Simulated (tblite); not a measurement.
# Geometry relaxation of C₇H₈NSi (part 1 of 2)

System: C₇H₈NSi, multiplicity 2, SMILES C=Nc1ccccc1[SiH2].
Method: GFN2-xTB geometry optimisation, gas phase (tblite 0.8.0).

It belongs to a series of runs on one base structure; here: X = H replaced by N=CH2.

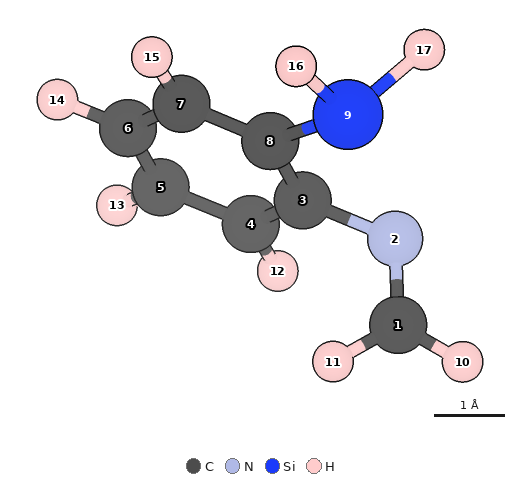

The input geometry (ball-and-stick view, seen at a tilt; atoms are numbered from 1 in the order of the input). Bond lengths as drawn: C–C 1.37 to 1.40 Å, C–H 1.07 to 1.10 Å, C–N 1.30 to 1.43 Å, C–Si 1.83 Å and H–Si 1.49 to 1.50 Å.

**Input file**
```
{"job": {"kind": "relax", "xc": "GFN2-xTB", "basis": "xTB"}, "charge": 0, "multiplicity": 2}
C      2.613600    -0.788000    -0.269500
N      1.733200    -0.158900    -0.998800
C      0.395900    -0.232200    -0.489300
C     -0.291100    -1.391300    -0.776200
C     -1.596300    -1.481100    -0.288900
C     -2.160800    -0.435800     0.400200
C     -1.463800     0.734000     0.666600
C     -0.162000     0.826800     0.211600
Si     0.866900     2.316600     0.496600
H      3.646100    -0.809900    -0.532200
H      2.295800    -1.315800     0.647300
H      0.173700    -2.205600    -1.318200
H     -2.167700    -2.395100    -0.487500
H     -3.187000    -0.525400     0.762300
H     -1.956800     1.528700     1.226200
H      0.226500     3.237900     1.497300
H      1.026700     3.107000    -0.757300
```

The first line tells a small driver script what to run in tblite; the rest is the geometry in Å.

Launch command:
```bash
OMP_NUM_THREADS=1 python <driver script> task.json out
```

**Output**
```
step      E/eV     max force
  0    -642.13496    3.103
  1    -642.26712    3.109
  2    -642.34372    0.592
  3    -642.36655    0.415
  4    -642.39231    0.397
  5    -642.41072    0.381
  6    -642.42758    0.269
  7    -642.43521    0.280
  8    -642.44304    0.276
  9    -642.44990    0.208
 10    -642.45741    0.225
 11    -642.46494    0.210
 12    -642.47182    0.243
 13    -642.47748    0.202
 14    -642.48267    0.178
 15    -642.48841    0.157
 16    -642.49527    0.197
 17    -642.50264    0.244
 18    -642.50988    0.236
 19    -642.51754    0.201
 20    -642.52707    0.202
 21    -642.53905    0.255
 22    -642.55290    0.347
 23    -642.55894    0.571
 24    -642.57803    0.405
 25    -642.59236    0.305
 26    -642.62258    0.674
 27    -642.63418    0.465
 28    -642.64975    0.266
 29    -642.66838    0.674
 30    -642.68284    0.375
 31    -642.69926    0.233
 32    -642.71173    0.242
 33    -642.72072    0.253
 34    -642.72927    0.222
 35    -642.73652    0.162
 36    -642.74104    0.159
 37    -642.74431    0.169
 38    -642.74701    0.143
 39    -642.74921    0.247
 40    -642.75232    0.136
 41    -642.75603    0.124
 42    -642.76009    0.138
 43    -642.76493    0.159
 44    -642.77007    0.166
 45    -642.77449    0.131
 46    -642.77659    0.112
 47    -642.77798    0.114
 48    -642.77906    0.086
 49    -642.77994    0.080
 50    -642.78075    0.080
 51    -642.78169    0.090
 52    -642.78277    0.076
 53    -642.78371    0.085
 54    -642.78455    0.079
 55    -642.78545    0.083
 56    -642.78636    0.078
 57    -642.78711    0.055
 58    -642.78760    0.048
 59    -642.78797    0.045
 60    -642.78833    0.040
 61    -642.78868    0.037
 62    -642.78893    0.049
 63    -642.78912    0.045
 64    -642.78931    0.042
 65    -642.78950    0.039
 66    -642.78966    0.030
 67    -642.78978    0.025
 68    -642.78989    0.024
 69    -642.79004    0.028
 70    -642.79018    0.024
 71    -642.79028    0.021
 72    -642.79034    0.017
 73    -642.79040    0.018
 74    -642.79047    0.019
 75    -642.79056    0.025
 76    -642.79065    0.034
 77    -642.79075    0.035
 78    -642.79085    0.028
 79    -642.79094    0.018
 80    -642.79099    0.015
 81    -642.79103    0.016
 82    -642.79106    0.017
 83    -642.79110    0.016
 84    -642.79115    0.019
 85    -642.79118    0.015
 86    -642.79121    0.011
 87    -642.79123    0.013
 88    -642.79125    0.013
 89    -642.79127    0.011
 90    -642.79129    0.009
```

**Trajectory as extended XYZ (Å, eV, eV/Å), 13 of the 91 frames kept, from step=0 to step=90**
```
17
Properties=species:S:1:pos:R:3:forces:R:3 step=0 energy=-642.13496
C     2.6136   -0.7880   -0.2695   -2.5470   1.1700  -1.1560
N     1.7332   -0.1589   -0.9988    1.4240  -1.1510   2.5050
C     0.3959   -0.2322   -0.4893    1.2260  -0.5130  -1.0670
C    -0.2911   -1.3913   -0.7762   -0.8600  -0.0910   0.4340
C    -1.5963   -1.4811   -0.2889    0.1480  -0.8140  -0.6180
C    -2.1608   -0.4358    0.4002   -0.7980   0.2700   0.5020
C    -1.4638    0.7340    0.6666   -0.4410  -0.5730   0.0410
C    -0.1620    0.8268    0.2116    0.1170   0.2350  -0.0010
Si    0.8669    2.3166    0.4966   -0.1210   1.6660  -0.0490
H     3.6461   -0.8099   -0.5322    0.2830   0.0700  -0.2840
H     2.2958   -1.3158    0.6473    0.3150   0.1440  -0.3170
H     0.1737   -2.2056   -1.3182   -0.0690   0.1530   0.0570
H    -2.1677   -2.3951   -0.4875    0.1790   0.4190   0.1510
H    -3.1870   -0.5254    0.7623    0.2640  -0.0210  -0.1280
H    -1.9568    1.5287    1.2262    0.3590  -0.1660  -0.2080
H     0.2265    3.2379    1.4973    0.3160  -0.4230  -0.2590
H     1.0267    3.1070   -0.7573    0.2050  -0.3760   0.3980
17
Properties=species:S:1:pos:R:3:forces:R:3 step=8 energy=-642.44304
C     2.6001   -0.7852   -0.2499    0.1210  -0.0330  -0.0340
N     1.7439   -0.1486   -0.9076    0.0200  -0.1210   0.0540
C     0.4124   -0.2325   -0.5078   -0.0960  -0.0540   0.0230
C    -0.3212   -1.3836   -0.7564    0.0130  -0.0810  -0.0240
C    -1.6268   -1.4972   -0.3099   -0.0030   0.0190   0.0420
C    -2.1925   -0.4577    0.4113    0.0030  -0.0600  -0.0450
C    -1.4557    0.6838    0.6492   -0.1060   0.0870  -0.0050
C    -0.1573    0.8468    0.1767   -0.0470  -0.0190  -0.0240
Si    0.7948    2.4110    0.4701   -0.0730   0.1440  -0.0200
H     3.6298   -0.7705   -0.5791    0.0070   0.0600   0.0580
H     2.3581   -1.3634    0.6522    0.1210  -0.0260  -0.1580
H     0.1445   -2.1920   -1.3012    0.0230  -0.0350  -0.0010
H    -2.1862   -2.4041   -0.4892    0.0220   0.0310  -0.0590
H    -3.2085   -0.5363    0.7691    0.0140   0.0040   0.0440
H    -1.8902    1.4986    1.1985   -0.1780   0.1420   0.1560
H     0.2358    3.2435    1.5382    0.0360  -0.0340  -0.1170
H     1.1121    3.0995   -0.7740    0.1210  -0.0250   0.1090
17
Properties=species:S:1:pos:R:3:forces:R:3 step=15 energy=-642.48841
C     2.6364   -0.8010   -0.2630    0.0430   0.0370   0.0440
N     1.7326   -0.1583   -0.8460    0.0720   0.1050  -0.0750
C     0.3954   -0.2487   -0.4802    0.0990  -0.0260   0.0570
C    -0.3334   -1.4013   -0.7375    0.0120   0.0700   0.0110
C    -1.6497   -1.4933   -0.3134    0.0440  -0.0460   0.0090
C    -2.2142   -0.4562    0.4189   -0.0170  -0.1260  -0.0490
C    -1.4956    0.6997    0.6429   -0.0900  -0.1040   0.0450
C    -0.1967    0.8650    0.1516   -0.0720  -0.1200   0.0330
Si    0.7042    2.4494    0.4202    0.1360  -0.0600   0.0490
H     3.6609   -0.6928   -0.5990   -0.0920   0.0340  -0.0450
H     2.4785   -1.4566    0.6013   -0.0530  -0.0430  -0.1060
H     0.1369   -2.2124   -1.2825   -0.0460   0.0630   0.1190
H    -2.2043   -2.3960   -0.5228   -0.0730   0.0440   0.0260
H    -3.2221   -0.5556    0.8000    0.0520   0.0330  -0.0250
H    -1.9395    1.4984    1.2187   -0.0430   0.0640  -0.0500
H     0.2329    3.2720    1.5210   -0.0710   0.0790  -0.0550
H     1.2708    3.1000   -0.7402    0.0970  -0.0030   0.0110
17
Properties=species:S:1:pos:R:3:forces:R:3 step=22 energy=-642.55290
C     2.6807   -0.7728   -0.3092   -0.2550  -0.0710  -0.2240
N     1.7283   -0.0793   -0.7510   -0.1100   0.0940   0.0830
C     0.3971   -0.2537   -0.3993   -0.0580  -0.1060   0.0420
C    -0.3276   -1.4095   -0.6698   -0.0510  -0.0880   0.1090
C    -1.6601   -1.5166   -0.2915   -0.0500   0.1160   0.0340
C    -2.2493   -0.4877    0.4341    0.0370   0.2290   0.0360
C    -1.5574    0.6857    0.6608    0.0840   0.0890  -0.0200
C    -0.2371    0.8629    0.2043   -0.0330   0.0010  -0.0730
Si    0.7028    2.4351    0.4033   -0.1560  -0.0960   0.0100
H     3.6774   -0.5510   -0.6659   -0.0100   0.0030   0.0710
H     2.5624   -1.6101    0.3843    0.0350  -0.0130  -0.0220
H     0.1423   -2.2379   -1.1806    0.1060   0.0480  -0.0620
H    -2.2685   -2.3716   -0.5623    0.2860  -0.0390   0.0670
H    -3.2612   -0.5905    0.8100    0.0860   0.0170  -0.1470
H    -2.0609    1.5096    1.1578    0.1520  -0.1090  -0.0110
H     0.1529    3.3732    1.3596   -0.1080   0.1260   0.0800
H     1.5710    3.0263   -0.5945    0.0470  -0.2020   0.0260
17
Properties=species:S:1:pos:R:3:forces:R:3 step=30 energy=-642.68284
C     2.6542   -0.7598   -0.4382   -0.1010   0.0320   0.0090
N     1.6824    0.0292   -0.6227    0.3350  -0.1580   0.0610
C     0.3820   -0.2482   -0.2874    0.0680   0.0400  -0.1090
C    -0.2924   -1.4354   -0.5557   -0.0700   0.1100  -0.0220
C    -1.6343   -1.5340   -0.2349   -0.0180   0.1030   0.0140
C    -2.2664   -0.4789    0.4280   -0.0930   0.0730  -0.0130
C    -1.6051    0.7054    0.6735   -0.0650   0.0310  -0.0190
C    -0.2712    0.8733    0.2788   -0.1110  -0.0190  -0.0190
Si    0.6895    2.4264    0.4403   -0.0510   0.0370  -0.1000
H     3.6385   -0.4138   -0.7145    0.0420  -0.0860  -0.0490
H     2.5680   -1.7484    0.0216    0.0230   0.0270  -0.0980
H     0.2084   -2.2425   -1.0756    0.0320   0.0690   0.0490
H    -2.2071   -2.4007   -0.5377    0.0860  -0.0130   0.1780
H    -3.3036   -0.5842    0.7217    0.0470   0.0310  -0.0740
H    -2.1216    1.5529    1.1089   -0.0330  -0.1560   0.0660
H    -0.0020    3.5187    1.1233    0.0640  -0.0540  -0.0750
H     1.8736    2.7520   -0.3391   -0.1570  -0.0680   0.2010
17
Properties=species:S:1:pos:R:3:forces:R:3 step=38 energy=-642.74701
C     2.6682   -0.7676   -0.4997   -0.0730   0.0200  -0.0810
N     1.7073    0.0573   -0.5393    0.0270   0.0270  -0.0280
C     0.3922   -0.2179   -0.2576    0.0070   0.0300   0.0260
C    -0.2836   -1.4048   -0.5224    0.0420  -0.0500   0.1040
C    -1.6227   -1.5237   -0.2086    0.0200   0.0070  -0.0230
C    -2.2967   -0.4650    0.4050   -0.0070   0.0070  -0.0240
C    -1.6476    0.7205    0.6574   -0.0150   0.0220  -0.0080
C    -0.3031    0.8918    0.2903   -0.0360   0.0330   0.0270
Si    0.6527    2.4409    0.4288   -0.0660   0.0190   0.0180
H     3.6549   -0.4140   -0.7646   -0.0360   0.0100   0.0030
H     2.5824   -1.8127   -0.2107   -0.0380  -0.1240   0.0150
H     0.2458   -2.2196   -0.9914    0.0170  -0.0860  -0.0490
H    -2.1532   -2.4362   -0.4376    0.0080  -0.0070   0.0050
H    -3.3438   -0.5755    0.6546    0.0580   0.0000   0.0240
H    -2.1825    1.5371    1.1267    0.0470  -0.0060  -0.0710
H    -0.0604    3.5956    0.9625    0.0550  -0.0150  -0.0240
H     1.9832    2.6057   -0.1032   -0.0090   0.1130   0.0870
17
Properties=species:S:1:pos:R:3:forces:R:3 step=45 energy=-642.77449
C     2.6413   -0.7849   -0.5870    0.0520  -0.0770   0.0500
N     1.7163    0.0773   -0.4872   -0.0650   0.0190  -0.0560
C     0.4009   -0.2099   -0.2182    0.0140  -0.0010   0.1140
C    -0.2524   -1.4204   -0.4533   -0.0180   0.0720  -0.1080
C    -1.5969   -1.5395   -0.1746   -0.0120   0.0060   0.0590
C    -2.2974   -0.4649    0.3813    0.0180   0.0050   0.0700
C    -1.6694    0.7337    0.6249    0.0080  -0.0390   0.0300
C    -0.3097    0.9019    0.3131   -0.0360   0.0350  -0.1180
Si    0.6421    2.4575    0.4512    0.0300  -0.0680  -0.0180
H     3.6389   -0.4423   -0.8170   -0.0110   0.0290  -0.0330
H     2.5167   -1.8560   -0.4229   -0.0050  -0.0220  -0.0210
H     0.2796   -2.2402   -0.9164    0.0200  -0.0060   0.0570
H    -2.1183   -2.4654   -0.3706    0.0380  -0.0010  -0.0290
H    -3.3450   -0.5889    0.6179    0.0050   0.0400  -0.0100
H    -2.2279    1.5512    1.0625    0.0480   0.0210  -0.0670
H    -0.0770    3.6747    0.8011   -0.0620  -0.0240   0.0380
H     2.0513    2.6281    0.1851   -0.0220   0.0110   0.0420
```

The GFN2-xTB geometry optimisation behind this (17 atoms in its input) took 0.72 s (wall time) on one thread of Arm Neoverse V2, with a peak memory of 0.18 GiB. The host was shared, so the time is rough.
